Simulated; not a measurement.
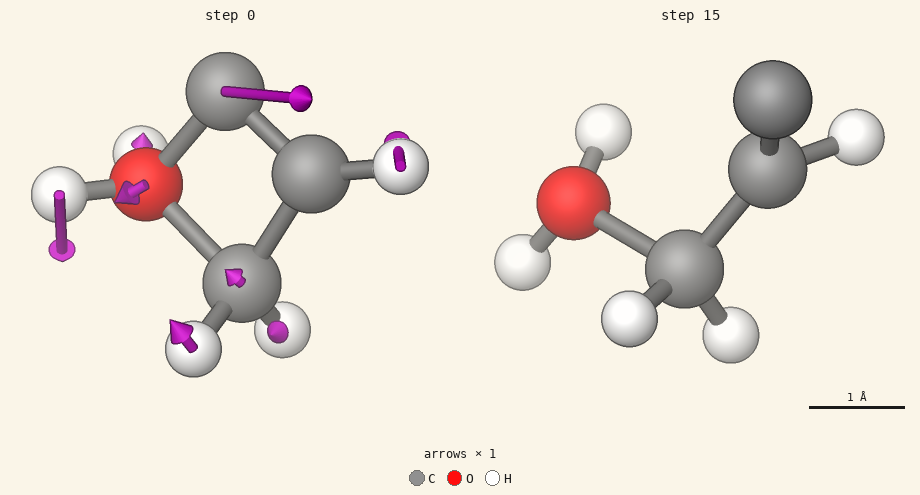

The structure of C$_{3}$H$_{5}$O (charge +1) before (left) and after (right) a relaxation, at one scale. The purple arrows give the displacements, at their true length.

The picture is a ball-and-stick view, seen from a free direction.



These are results of RKS PBE-D4/def2-SVP, not measurements.

Input
```yaml
crystal:
  periodic: [false, false, false]
  atoms:
    - {symbol: C, position_ang: [-0.685449, 0.656005, -0.357196]}
    - {symbol: C, position_ang: [0.618305, 0.777560, -0.484569]}
    - {symbol: O, position_ang: [0.956980, -0.363199, 0.387080]}
    - {symbol: C, position_ang: [-0.565865, -0.564740, 0.488372]}
    - {symbol: H, position_ang: [-1.531256, 1.235737, -0.690378]}
    - {symbol: H, position_ang: [1.518514, -0.000829, 1.090121]}
    - {symbol: H, position_ang: [1.443994, -1.093952, -0.040745]}
    - {symbol: H, position_ang: [-0.826714, -0.499275, 1.543651]}
    - {symbol: H, position_ang: [-0.828243, -1.525418, 0.045239]}
basis:
  gaussian: {orbitals: def2-SVP}
total_charge: 1
hamiltonian: {xc: pbe, dispersion: d4}
relax: {f_tol: 0.03, max_steps: 250}
```

Launched with:
```bash
dft run in.yaml --threads 2 --pin off --events-out ev --progress --plain --max-ram 4352MiB
```

Question: Summarise the run.

Answer: The atom that moves furthest after the best rigid fit is C2 (1.79 Å). Largest moves by element: C 1.79 Å, H 1.30 Å, O 0.44 Å. Some distances before and after: C2–O3 1.475 → 3.407 Å, C2–C4 2.037 → 2.582 Å, O3–C4 1.539 → 1.594 Å, C1–H5 1.078 → 1.127 Å. Bonds break, among them: C2–O3 (1.48 → 3.41 Å). Bond angles that change, for instance: C2–C1–C4 92.9° → 135.8°, C2–C1–H5 134.3° → 101.4°, C1–C4–O3 86.3° → 108.2°. Among other motions, groups turn about C1–C4 by about 85°, O3–C4 by about 70°. The energy falls by 288.7 kJ/mol in 15 geometry steps. Largest force component: 6.3 eV/Å at the start, 0.016 eV/Å at the end. Cost: 17 s on 2 threads of Arm Neoverse V2 (shared host).
